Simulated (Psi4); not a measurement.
**SiNH4O: single-point calculation (part 1 of 2)**

System: SiNH4O, multiplicity 2, SMILES N[SiH]O.
Method: BP86/def2-SVP, UKS (Psi4 1.11).

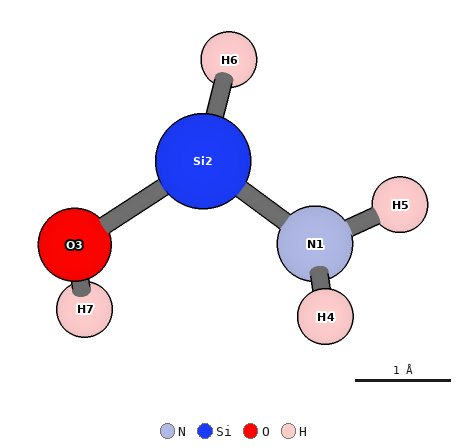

**Figure 1.** The input geometry (ball-and-stick view, seen at a tilt; atoms are numbered from 1 in the order of the input). Bond lengths as drawn: H–N 1.01 Å, H–O 0.96 Å, H–Si 1.50 Å, N–Si 1.46 Å and O–Si 1.65 Å.

Key numbers

```tsv
quantity	value
outcome	converged
total energy	−421.653427 hartree
basis functions	66
⟨S²⟩	0.751
dipole moment	3.47 D
hardware	1 thread of Intel Xeon @ 2.50GHz (Skylake/Cascade Lake), 176 GiB of memory available, shared host
wall time	9 s
peak memory	0.48 GiB
```

Input (calc.dat)
```
memory 1600 mb

molecule molecule1 {
  0 2
  N
  Si 1 1.4643
  O 2 1.649459 1 109.41018
  H 1 1.008413 2 120.53014 3 -64.39332
  H 1 1.008827 4 110.77865 2 145.09284
  H 2 1.500098 1 104.25666 4 174.81517
  H 3 0.961323 2 115.83471 1 -36.37335
  symmetry c1
}

set globals {
  reference uks
}

set reference uhf
set stability_analysis follow
set max_attempts 5
energy('scf/def2-SVP')
set reference uks
set stability_analysis none
set guess read
set guess_mix false

E, wfn = energy('bp86/def2-SVP', return_wfn=True)
print_variables()
```

Launch command:
```bash
psi4 calc.dat calc.out -n 1
```

Log
```
Psi4 1.11 release

   => Loading Basis Set <=

    Name: DEF2-SVP
    Role: ORBITAL
    Keyword: BASIS

         ---------------------------------------------------------
                                   SCF
                              UHF Reference
                        1 Threads,   1525 MiB Core
         ---------------------------------------------------------

  ==> Geometry <==

    Molecular point group: c1
    Full point group: C1

    Geometry (in Angstrom), charge = 0, multiplicity = 2:

       Center              X                  Y                   Z               Mass
    ------------   -----------------  -----------------  -----------------  -----------------
         N            0.022394958535     0.417944181063    -1.217710639802    14.003074004430
         SI           0.022394958535     0.417944181063     0.246589360198    27.976926534650
         O            0.022394958535    -1.137765551126     0.794751947262    15.994914619570
         H            0.805690768767     0.042539417839    -1.729975918726     1.007825032230
         H           -0.376667198516     1.207737891812    -1.702176536641     1.007825032230
         H           -1.226555775425     1.162217432661     0.616012424854     1.007825032230
         H           -0.490732899933    -1.764400201957     0.276899916687     1.007825032230

  Running in c1 symmetry.

  Rotational constants: A =      0.92144  B =      0.28285  C =      0.23022 [cm^-1]
  Rotational constants: A =  27624.00523  B =   8479.74810  C =   6901.84819 [MHz]
  Nuclear repulsion =  118.336062236723748

  Charge       = 0
  Multiplicity = 2
  Electrons    = 33
  Nalpha       = 17
  Nbeta        = 16

  ==> Algorithm <==

  SCF Algorithm Type is DF.
  DIIS enabled.
  MOM disabled.
  Fractional occupation disabled.
  Guess Type is SAD.
  Energy threshold   = 1.00e-06
  Density threshold  = 1.00e-06
  Integral threshold = 1.00e-12

  ==> Primary Basis <==

  Basis Set: DEF2-SVP
    Blend: DEF2-SVP
    Number of shells: 32
    Number of basis functions: 66
    Number of Cartesian functions: 69
    Spherical Harmonics?: true
    Max angular momentum: 2

   => Loading Basis Set <=

    Name: (DEF2-SVP AUX)
    Role: JKFIT
    Keyword: DF_BASIS_SCF

  ==> Integral Setup <==

  DFHelper Memory: AOs need 0.013 GiB; user supplied 1.118 GiB.
  SCF_SUBTYPE=INCORE selected. In-core MEM_DF algorithm will be used.
  Using in-core AOs.

  ==> MemDFJK: Density-Fitted J/K Matrices <==

    J tasked:                   Yes
    K tasked:                   Yes
    wK tasked:                   No
    Memory [MiB]:              1144
    Algorithm:                 Core
    Schwarz Cutoff:           1E-12
    Mask sparsity (%):       0.2755
    Fitting Condition:        1E-10

   => Auxiliary Basis Set <=

  Basis Set: (DEF2-SVP AUX)
    Blend: DEF2-UNIVERSAL-JKFIT
    Number of shells: 112
    Number of basis functions: 354
    Number of Cartesian functions: 421
    Spherical Harmonics?: true
    Max angular momentum: 4

  Minimum eigenvalue in the overlap matrix is 1.1455715462E-02.
  Reciprocal condition number of the overlap matrix is 2.2883277968E-03.
    Using symmetric orthogonalization.

  ==> Pre-Iterations <==

  SCF Guess: Superposition of Atomic Densities via on-the-fly atomic UHF (no occupation information).

   -------------------------
    Irrep   Nso     Nmo
   -------------------------
     A         66      66
   -------------------------
    Total      66      66
   -------------------------

  ==> Iterations <==

                           Total Energy        Delta E     RMS |[F,P]|

   @DF-UHF iter SAD:  -419.96757821319898   -4.19968e+02   0.00000e+00
   @DF-UHF iter   1:  -420.18817504215599   -2.20597e-01   8.75367e-03 ADIIS/DIIS
   @DF-UHF iter   2:  -420.30303749847576   -1.14862e-01   4.80106e-03 ADIIS/DIIS
   @DF-UHF iter   3:  -420.34157911424109   -3.85416e-02   6.40215e-04 ADIIS/DIIS
   @DF-UHF iter   4:  -420.34302664492589   -1.44753e-03   2.01770e-04 ADIIS/DIIS
   @DF-UHF iter   5:  -420.34315626425752   -1.29619e-04   6.35388e-05 DIIS
   @DF-UHF iter   6:  -420.34317533515497   -1.90709e-05   2.17058e-05 DIIS
   @DF-UHF iter   7:  -420.34317913012433   -3.79497e-06   7.67440e-06 DIIS
   @DF-UHF iter   8:  -420.34317969245416   -5.62330e-07   2.40451e-06 DIIS
   @DF-UHF iter   9:  -420.34317974301871   -5.05646e-08   8.01277e-07 DIIS
  Energy and wave function converged.

    Wavefunction stable under totally symmetric rotations.
    Lowest totally symmetric eigenvalue: 0.203121
    Lowest UHF->UHF stability eigenvalues:
       A 0.203121

    Stability analysis over.

  ==> Post-Iterations <==

   @Spin Contamination Metric:   3.085999251E-03
   @S^2 Expected:                7.500000000E-01
   @S^2 Observed:                7.530859993E-01
   @S   Expected:                5.000000000E-01
   @S   Observed:                5.000000000E-01

    Orbital Energies [Eh]
    ---------------------

    Alpha Occupied:

       1A    -68.743702     2A    -20.526400     3A    -15.542515
       4A     -6.123837     5A     -4.238901     6A     -4.232273
       7A     -4.229319     8A     -1.303949     9A     -1.190341
      10A     -0.748459    11A     -0.709003    12A     -0.672212
      13A     -0.552214    14A     -0.536077    15A     -0.492448
      16A     -0.470706    17A     -0.286320

    Alpha Virtual:

      18A      0.163141    19A      0.192115    20A      0.220591
      21A      0.245981    22A      0.252481    23A      0.327334
      24A      0.362933    25A      0.529952    26A      0.582993
      27A      0.646313    28A      0.676538    29A      0.701973
      30A      0.717504    31A      0.828315    32A      0.879583
      33A      0.911337    34A      0.952628    35A      1.000966
      36A      1.034052    37A      1.083072    38A      1.137587
      39A      1.181869    40A      1.329282    41A      1.368558
      42A      1.419707    43A      1.509429    44A      1.552668
      45A      1.607035    46A      1.742090    47A      1.850294
      48A      1.895230    49A      1.928981    50A      1.957489
      51A      2.018183    52A      2.183350    53A      2.374477
      54A      2.450184    55A      2.508945    56A      2.586902
      57A      2.953894    58A      2.958647    59A      3.104438
      60A      3.169292    61A      3.299879    62A      3.359604
      63A      3.439419    64A      3.545212    65A      3.701105
      66A      4.115946

    Beta Occupied:

       1A    -68.738561     2A    -20.523960     3A    -15.538248
       4A     -6.115689     5A     -4.230872     6A     -4.226438
       7A     -4.219046     8A     -1.297186     9A     -1.178680
      10A     -0.729764    11A     -0.704371    12A     -0.662472
      13A     -0.541345    14A     -0.515785    15A     -0.466561
      16A     -0.450938

    Beta Virtual:

      17A      0.105845    18A      0.172934    19A      0.206929
      20A      0.225114    21A      0.269356    22A      0.281707
      23A      0.332520    24A      0.397015    25A      0.583012
      26A      0.599365    27A      0.660121    28A      0.702039
      29A      0.712523    30A      0.748364    31A      0.848746
      32A      0.912016    33A      0.932251    34A      0.959474
      35A      1.006808    36A      1.047257    37A      1.091996
      38A      1.146309    39A      1.187338    40A      1.334290
      41A      1.373530    42A      1.425181    43A      1.515858
      44A      1.559541    45A      1.615320    46A      1.745865
      47A      1.859923    48A      1.905342    49A      1.935342
      50A      1.961135    51A      2.019427    52A      2.184849
      53A      2.382452    54A      2.455542    55A      2.516544
      56A      2.589617    57A      2.962338    58A      2.965030
      59A      3.108894    60A      3.174326    61A      3.302559
      62A      3.361999    63A      3.443675    64A      3.549171
      65A      3.703621    66A      4.118191

    Final Occupation by Irrep:
              A
    DOCC [    16 ]
    SOCC [     1 ]
    NA   [    17 ]
    NB   [    16 ]

  @DF-UHF Final Energy:  -420.34317974301871

   => Energetics <=

    Nuclear Repulsion Energy =            118.3360622367237482
    One-Electron Energy =                -816.6198712746000865
    Two-Electron Energy =                 277.9406292948576720
    Total Energy =                       -420.3431797430187089

  UHF NO Occupations:
  HONO-2 :   15  A 1.9996825
  HONO-1 :   16  A 1.9989568
  HONO-0 :   17  A 1.0000000
  LUNO+0 :   18  A 0.0010432
  LUNO+1 :   19  A 0.0003175
  LUNO+2 :   20  A 0.0000817
  LUNO+3 :   21  A 0.0000348

Computation Completed

Properties will be evaluated at   0.000000,   0.000000,   0.000000 [a0]

Properties computed using the SCF density matrix

 Multipole Moments:

 ------------------------------------------------------------------------------------
     Multipole            Electronic (a.u.)      Nuclear  (a.u.)        Total (a.u.)
 ------------------------------------------------------------------------------------

 L = 1.  Multiply by 2.5417464519 to convert [e a0] to [Debye]
 Dipole X            :          1.2419466           -1.2071784            0.0347682
 Dipole Y            :         -0.4558604            0.6099997            0.1541393
 Dipole Z            :          1.0142767           -2.3677285           -1.3534518
 Magnitude           :                                                    1.3626443

 ------------------------------------------------------------------------------------

	total time  =          2 seconds =       0.03 minutes

   => Loading Basis Set <=

    Name: DEF2-SVP
    Role: ORBITAL
    Keyword: BASIS

         ---------------------------------------------------------
                                   SCF
                              UKS Reference
                        1 Threads,   1525 MiB Core
         ---------------------------------------------------------

  ==> Geometry <==

    Molecular point group: c1
    Full point group: C1

    Geometry (in Angstrom), charge = 0, multiplicity = 2:
```
